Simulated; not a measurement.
# Run report: CH₅ClGeO, geometry relaxation (part 1 of 3)

System: CH₅ClGeO.
Method: RKS B3LYP/def2-SVP.

The run did not end well. It belongs to a series of runs on one base structure; here: end point B relaxed.

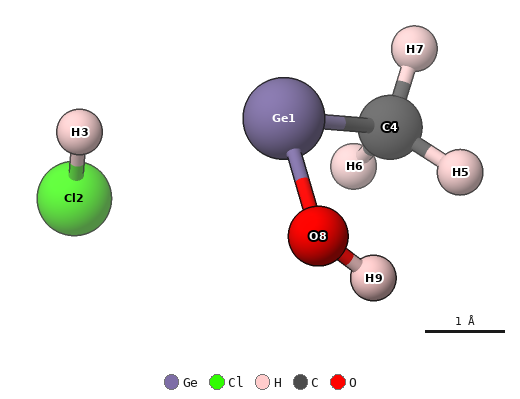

Fig. 1: The starting structure (ball-and-stick view, seen at an oblique angle; atoms are numbered from 1 in the order of the input). Sticks mark near contacts.

Input:
```yaml
crystal:
  periodic: [false, false, false]
  atoms:
    - { symbol: Ge, position_ang: [0.191401, -0.18497, -0.872063] }
    - { symbol: Cl, position_ang: [1.882836, 0.346147, 2.053903] }
    - { symbol: H, position_ang: [2.293474, -0.188329, 0.901208] }
    - { symbol: C, position_ang: [-1.025205, 1.413856, -0.716935] }
    - { symbol: H, position_ang: [-2.086043, 1.146471, -0.862047] }
    - { symbol: H, position_ang: [-0.907406, 1.849846, 0.291899] }
    - { symbol: H, position_ang: [-0.747662, 2.194563, -1.444058] }
    - { symbol: O, position_ang: [-0.981828, -1.467637, -0.402406] }
    - { symbol: H, position_ang: [-1.867069, -1.159047, -0.1508] }
basis:
  gaussian: { orbitals: def2-SVP }
hamiltonian:
  xc: b3lyp
relax:
  f_tol: 0.03
  max_steps: 50
```

Run as:
```bash
dft run input.yaml --threads 2 --pin off --max-ram 3072MiB --backend cpu --events-out ev --progress --plain --runs-dir out
```

Output:
```
The last accepted step is kept in [file] (removed where the run ends without a failure and the disk answers)
Engine: dft, aarch64-unknown-linux-gnu
Functional definition: B3LYP
  parameter a0 = 0.2
  parameter ax = 0.72
  parameter ac = 0.81
  exchange = (1 - a0 - ax)*slater_x + ax*b88_x + a0*exact_x
  correlation = (1 - ac)*vwn_rpa_c + ac*lyp_c
1081 factors; integrals over basis functions are off by at most 3.9e-4 eV
mean field evaluation 1: about -72184.5627 eV, gradient 7.1e1 eV
mean field evaluation 2: about -72145.2266 eV, gradient 1.4e2 eV
mean field evaluation 4: about -72194.8023 eV, gradient 8.8e0 eV
mean field evaluation 8: about -72195.0145 eV, gradient 5.3e-1 eV
mean field evaluation 16: about -72195.0149 eV, gradient 2.0e-5 eV
mean field -72195.01490487 eV, -2653.1178622152 hartree, gradient 2.1e-5 eV, S^2 0.000000; 0 other end points of the search recorded, 0 dependent functions left out
the calculation of the forces begins
reference -72195.01514891 eV, -2653.1178711835 hartree; 34, 34 occupied and 69, 69 virtual orbitals, 1081 factors
relax step   1: F+E_penalty+E_count = -72195.01490487 eV  Δ(F+E_penalty+E_count) = +0.000e0 eV  max|allowed force component| = 8.988e-1 eV/Å  Δτ_max = 0.0000 Å  (28 SCF iters, accepted)
these checks for a lower state are left out or cut short: starts, cluster_reference, orbital_swaps, neighbouring_geometries, increment
1081 factors; integrals over basis functions are off by at most 3.9e-4 eV
mean field -72195.01343570 eV, -2653.1178082244 hartree, gradient 9.0e-6 eV, S^2 0.000000; 0 other end points of the search recorded, 0 dependent functions left out
[... from here on the field's lines of each further geometry are left out, up to the last ...]
relax step   2: F+E_penalty+E_count = -72195.01343570 eV  Δ(F+E_penalty+E_count) = +1.469e-3 eV  max|allowed force component| = 8.340e-1 eV/Å  Δτ_max = 0.1627 Å  (31 SCF iters, rejected (line search))
relax step   3: F+E_penalty+E_count = -72195.03324730 eV  Δ(F+E_penalty+E_count) = -1.834e-2 eV  max|allowed force component| = 4.220e-1 eV/Å  Δτ_max = 0.0814 Å  (27 SCF iters, accepted)
relax step   4: F+E_penalty+E_count = -72195.02446242 eV  Δ(F+E_penalty+E_count) = +8.785e-3 eV  max|allowed force component| = 6.879e-1 eV/Å  Δτ_max = 0.0959 Å  (30 SCF iters, rejected (line search))
relax step   5: F+E_penalty+E_count = -72195.03328873 eV  Δ(F+E_penalty+E_count) = -4.143e-5 eV  max|allowed force component| = 1.564e-1 eV/Å  Δτ_max = 0.0479 Å  (29 SCF iters, accepted)
relax step   6: F+E_penalty+E_count = -72195.03899776 eV  Δ(F+E_penalty+E_count) = -5.709e-3 eV  max|allowed force component| = 6.929e-2 eV/Å  Δτ_max = 0.0489 Å  (26 SCF iters, accepted)
relax step   7: F+E_penalty+E_count = -72195.04004283 eV  Δ(F+E_penalty+E_count) = -1.045e-3 eV  max|allowed force component| = 5.650e-2 eV/Å  Δτ_max = 0.0462 Å  (27 SCF iters, accepted)
relax step   8: F+E_penalty+E_count = -72195.03961799 eV  Δ(F+E_penalty+E_count) = +4.248e-4 eV  max|allowed force component| = 3.214e-1 eV/Å  Δτ_max = 0.1097 Å  (29 SCF iters, rejected (line search))
relax step   9: F+E_penalty+E_count = -72195.04157467 eV  Δ(F+E_penalty+E_count) = -1.532e-3 eV  max|allowed force component| = 2.743e-2 eV/Å  Δτ_max = 0.0549 Å  (29 SCF iters, accepted)
relax step  10: F+E_penalty+E_count = -72195.04240862 eV  Δ(F+E_penalty+E_count) = -8.339e-4 eV  max|allowed force component| = 1.431e-1 eV/Å  Δτ_max = 0.0550 Å  (29 SCF iters, accepted)
relax step  11: F+E_penalty+E_count = -72195.04361637 eV  Δ(F+E_penalty+E_count) = -1.208e-3 eV  max|allowed force component| = 1.199e-1 eV/Å  Δτ_max = 0.0564 Å  (26 SCF iters, accepted)
relax step  12: F+E_penalty+E_count = -72195.04447048 eV  Δ(F+E_penalty+E_count) = -8.541e-4 eV  max|allowed force component| = 5.278e-2 eV/Å  Δτ_max = 0.0525 Å  (26 SCF iters, accepted)
relax step  13: F+E_penalty+E_count = -72195.04392071 eV  Δ(F+E_penalty+E_count) = +5.498e-4 eV  max|allowed force component| = 2.000e-1 eV/Å  Δτ_max = 0.1063 Å  (29 SCF iters, rejected (line search))
relax step  14: F+E_penalty+E_count = -72195.04539037 eV  Δ(F+E_penalty+E_count) = -9.199e-4 eV  max|allowed force component| = 2.067e-2 eV/Å  Δτ_max = 0.0531 Å  (26 SCF iters, accepted)
relax step  15: F+E_penalty+E_count = -72195.04539502 eV  Δ(F+E_penalty+E_count) = -4.653e-6 eV  max|allowed force component| = 1.826e-1 eV/Å  Δτ_max = 0.0926 Å  (29 SCF iters, accepted)
relax step  16: F+E_penalty+E_count = -72195.04691828 eV  Δ(F+E_penalty+E_count) = -1.523e-3 eV  max|allowed force component| = 4.264e-2 eV/Å  Δτ_max = 0.0185 Å  (27 SCF iters, accepted)
relax step  17: F+E_penalty+E_count = -72195.04736410 eV  Δ(F+E_penalty+E_count) = -4.458e-4 eV  max|allowed force component| = 7.793e-2 eV/Å  Δτ_max = 0.0389 Å  (26 SCF iters, accepted)
relax step  18: F+E_penalty+E_count = -72195.04889289 eV  Δ(F+E_penalty+E_count) = -1.529e-3 eV  max|allowed force component| = 8.800e-2 eV/Å  Δτ_max = 0.0435 Å  (26 SCF iters, accepted)
relax step  19: F+E_penalty+E_count = -72195.03696648 eV  Δ(F+E_penalty+E_count) = +1.193e-2 eV  max|allowed force component| = 5.808e-1 eV/Å  Δτ_max = 0.1400 Å  (30 SCF iters, rejected (line search))
relax step  20: F+E_penalty+E_count = -72195.05102100 eV  Δ(F+E_penalty+E_count) = -2.128e-3 eV  max|allowed force component| = 8.885e-2 eV/Å  Δτ_max = 0.0699 Å  (29 SCF iters, accepted)
relax step  21: F+E_penalty+E_count = -72195.05129714 eV  Δ(F+E_penalty+E_count) = -2.761e-4 eV  max|allowed force component| = 2.268e-1 eV/Å  Δτ_max = 0.0976 Å  (30 SCF iters, accepted)
relax step  22: F+E_penalty+E_count = -72195.05456042 eV  Δ(F+E_penalty+E_count) = -3.263e-3 eV  max|allowed force component| = 9.848e-2 eV/Å  Δτ_max = 0.0409 Å  (26 SCF iters, accepted)
relax step  23: F+E_penalty+E_count = -72195.05136956 eV  Δ(F+E_penalty+E_count) = +3.191e-3 eV  max|allowed force component| = 1.388e-1 eV/Å  Δτ_max = 0.0598 Å  (29 SCF iters, rejected (line search))
relax step  24: F+E_penalty+E_count = -72195.05620466 eV  Δ(F+E_penalty+E_count) = -1.644e-3 eV  max|allowed force component| = 2.629e-2 eV/Å  Δτ_max = 0.0293 Å  (27 SCF iters, accepted)
relax step  25: F+E_penalty+E_count = -72195.05792256 eV  Δ(F+E_penalty+E_count) = -1.718e-3 eV  max|allowed force component| = 1.146e-1 eV/Å  Δτ_max = 0.0925 Å  (30 SCF iters, accepted)
relax step  26: F+E_penalty+E_count = -72195.05914154 eV  Δ(F+E_penalty+E_count) = -1.219e-3 eV  max|allowed force component| = 8.080e-2 eV/Å  Δτ_max = 0.0339 Å  (27 SCF iters, accepted)
relax step  27: F+E_penalty+E_count = -72195.06018867 eV  Δ(F+E_penalty+E_count) = -1.047e-3 eV  max|allowed force component| = 1.520e-1 eV/Å  Δτ_max = 0.0459 Å  (26 SCF iters, accepted)
relax step  28: F+E_penalty+E_count = -72195.06109192 eV  Δ(F+E_penalty+E_count) = -9.032e-4 eV  max|allowed force component| = 1.514e-1 eV/Å  Δτ_max = 0.0385 Å  (26 SCF iters, accepted)
relax step  29: F+E_penalty+E_count = -72195.06244544 eV  Δ(F+E_penalty+E_count) = -1.354e-3 eV  max|allowed force component| = 1.842e-1 eV/Å  Δτ_max = 0.0638 Å  (29 SCF iters, accepted)
relax step  30: F+E_penalty+E_count = -72195.05898409 eV  Δ(F+E_penalty+E_count) = +3.461e-3 eV  max|allowed force component| = 6.829e-1 eV/Å  Δτ_max = 0.1728 Å  (30 SCF iters, rejected (line search))
relax step  31: F+E_penalty+E_count = -72195.06449740 eV  Δ(F+E_penalty+E_count) = -2.052e-3 eV  max|allowed force component| = 1.765e-1 eV/Å  Δτ_max = 0.0842 Å  (29 SCF iters, accepted)
relax step  32: F+E_penalty+E_count = -72195.06609410 eV  Δ(F+E_penalty+E_count) = -1.597e-3 eV  max|allowed force component| = 2.587e-1 eV/Å  Δτ_max = 0.0974 Å  (29 SCF iters, accepted)
relax step  33: F+E_penalty+E_count = -72195.06507214 eV  Δ(F+E_penalty+E_count) = +1.022e-3 eV  max|allowed force component| = 7.379e-1 eV/Å  Δτ_max = 0.1464 Å  (30 SCF iters, rejected (line search))
relax step  34: F+E_penalty+E_count = -72195.07076529 eV  Δ(F+E_penalty+E_count) = -4.671e-3 eV  max|allowed force component| = 2.161e-1 eV/Å  Δτ_max = 0.0722 Å  (29 SCF iters, accepted)
relax step  35: F+E_penalty+E_count = -72195.07487966 eV  Δ(F+E_penalty+E_count) = -4.114e-3 eV  max|allowed force component| = 1.761e-1 eV/Å  Δτ_max = 0.0732 Å  (29 SCF iters, accepted)
relax step  36: F+E_penalty+E_count = -72195.08150934 eV  Δ(F+E_penalty+E_count) = -6.630e-3 eV  max|allowed force component| = 2.879e-1 eV/Å  Δτ_max = 0.1097 Å  (30 SCF iters, accepted)
relax step  37: F+E_penalty+E_count = -72195.09138746 eV  Δ(F+E_penalty+E_count) = -9.878e-3 eV  max|allowed force component| = 6.000e-1 eV/Å  Δτ_max = 0.1648 Å  (30 SCF iters, accepted)
relax step  38: F+E_penalty+E_count = -72195.10990743 eV  Δ(F+E_penalty+E_count) = -1.852e-2 eV  max|allowed force component| = 7.694e-1 eV/Å  Δτ_max = 0.1960 Å  (30 SCF iters, accepted)
relax step  39: F+E_penalty+E_count = -72195.14581475 eV  Δ(F+E_penalty+E_count) = -3.591e-2 eV  max|allowed force component| = 5.707e-1 eV/Å  Δτ_max = 0.1958 Å  (29 SCF iters, accepted)
relax step  40: F+E_penalty+E_count = -72195.19550795 eV  Δ(F+E_penalty+E_count) = -4.969e-2 eV  max|allowed force component| = 1.383e-1 eV/Å  Δτ_max = 0.1999 Å  (29 SCF iters, accepted)
relax step  41: F+E_penalty+E_count = -72195.20839907 eV  Δ(F+E_penalty+E_count) = -1.289e-2 eV  max|allowed force component| = 1.886e-1 eV/Å  Δτ_max = 0.1281 Å  (30 SCF iters, accepted)
relax step  42: F+E_penalty+E_count = -72195.21136969 eV  Δ(F+E_penalty+E_count) = -2.971e-3 eV  max|allowed force component| = 2.503e-1 eV/Å  Δτ_max = 0.1247 Å  (30 SCF iters, accepted)
relax step  43: F+E_penalty+E_count = -72195.21933284 eV  Δ(F+E_penalty+E_count) = -7.963e-3 eV  max|allowed force component| = 1.265e-1 eV/Å  Δτ_max = 0.0595 Å  (27 SCF iters, accepted)
relax step  44: F+E_penalty+E_count = -72195.22401863 eV  Δ(F+E_penalty+E_count) = -4.686e-3 eV  max|allowed force component| = 1.165e-1 eV/Å  Δτ_max = 0.0950 Å  (30 SCF iters, accepted)
relax step  45: F+E_penalty+E_count = -72195.22602108 eV  Δ(F+E_penalty+E_count) = -2.002e-3 eV  max|allowed force component| = 2.135e-1 eV/Å  Δτ_max = 0.1271 Å  (30 SCF iters, accepted)
relax step  46: F+E_penalty+E_count = -72195.22964337 eV  Δ(F+E_penalty+E_count) = -3.622e-3 eV  max|allowed force component| = 6.893e-2 eV/Å  Δτ_max = 0.0299 Å  (27 SCF iters, accepted)
relax step  47: F+E_penalty+E_count = -72195.23149602 eV  Δ(F+E_penalty+E_count) = -1.853e-3 eV  max|allowed force component| = 4.698e-2 eV/Å  Δτ_max = 0.0708 Å  (27 SCF iters, accepted)
relax step  48: F+E_penalty+E_count = -72195.23393582 eV  Δ(F+E_penalty+E_count) = -2.440e-3 eV  max|allowed force component| = 8.022e-2 eV/Å  Δτ_max = 0.1561 Å  (30 SCF iters, accepted)
the calculation of the forces begins
reference -72195.23548968 eV, -2653.1259685576 hartree; 34, 34 occupied and 69, 69 virtual orbitals, 1081 factors
relax step  49: F+E_penalty+E_count = -72195.23524964 eV  Δ(F+E_penalty+E_count) = -1.314e-3 eV  max|allowed force component| = 1.020e-1 eV/Å  Δτ_max = 0.1069 Å  (26 SCF iters, accepted)
these checks for a lower state are left out or cut short: starts, cluster_reference, orbital_swaps, neighbouring_geometries, increment
1081 factors; integrals over basis functions are off by at most 4.4e-4 eV
mean field evaluation 320: about -72195.2261 eV, gradient 1.8e-2 eV
mean field -72195.23699896 eV, -2653.1260240224 hartree, gradient 7.0e-5 eV, S^2 0.000000; 0 other end points of the search recorded, 0 dependent functions left out
the calculation of the forces begins
reference -72195.23723973 eV, -2653.1260328708 hartree; 34, 34 occupied and 69, 69 virtual orbitals, 1081 factors
relax step  50: F+E_penalty+E_count = -72195.23699896 eV  Δ(F+E_penalty+E_count) = -1.749e-3 eV  max|allowed force component| = 1.169e-1 eV/Å  Δτ_max = 0.0814 Å  (27 SCF iters, accepted)
```

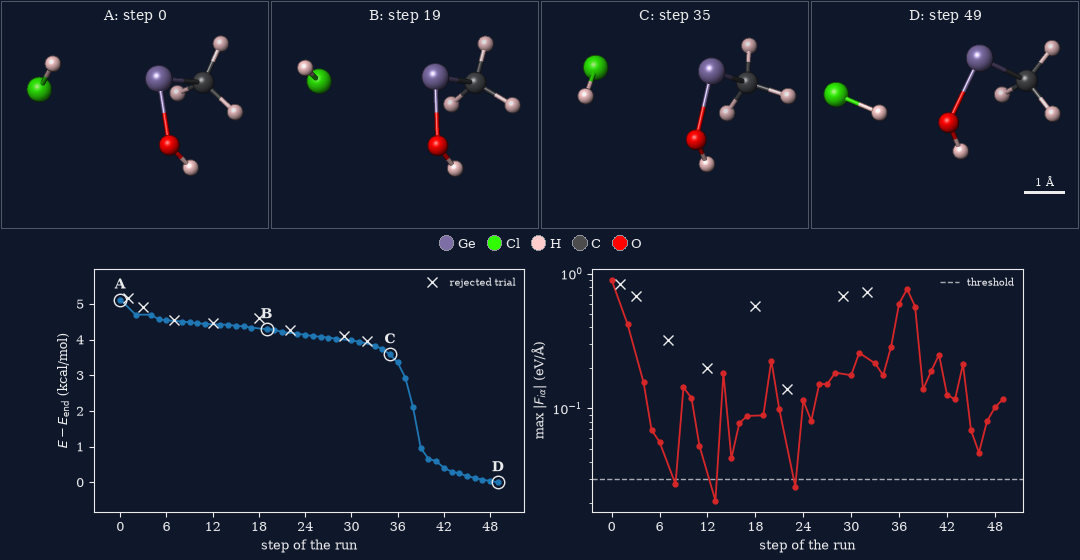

Fig. 2: Frames of the relaxation (ball-and-stick view, seen at a tilt) above the curves, on which the letters mark them (the first geometry is step 0 here and step 1 in the log).

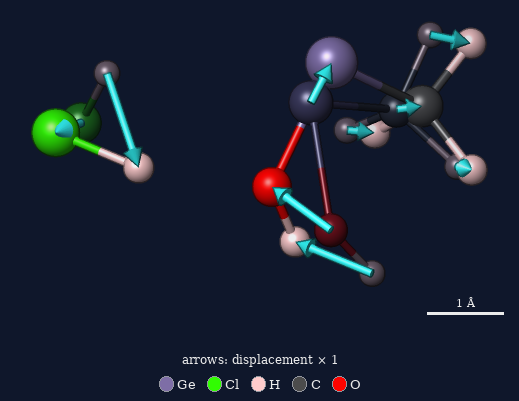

Fig. 3: Start (faint) and end (solid) with the displacements as teal arrows, at true length (ball-and-stick view, seen at a tilt). The two geometries are laid on each other by the best rigid fit. The relaxation stopped without meeting its thresholds, so the last structure isn't shown to be converged. Over 49 geometry steps the energy falls by 5.12 kcal/mol. The largest force component goes from 0.9 to 0.12 eV/Å. The line search rejected the trial steps at points 1, 3, 7, 12, 18, 22, 29, 32 (counted from 0) and went back. The atom that moves furthest after the best rigid fit is H3 (1.33 Å). By element the largest moves are H 1.33 Å, O 1.07 Å, Cl 0.82 Å, Ge 0.61 Å, C 0.34 Å. Distances before and after: Ge1–O8 1.801 → 1.833 Å, Cl2–H3 1.335 → 1.321 Å, C4–H5 1.104 → 1.108 Å. Among the angles that change: C4–Ge1–O8 98.7° → 96.4°. (Atoms are counted from 1 in the order of the input.)

Time and hardware: the B3LYP/def2-SVP relaxation behind this (9 atoms in its input) lasted 2.2 min of wall time on 2 threads of Arm Neoverse V2, with a peak memory of 0.23 GiB. The host was shared, so the time is rough. The program was a development build.
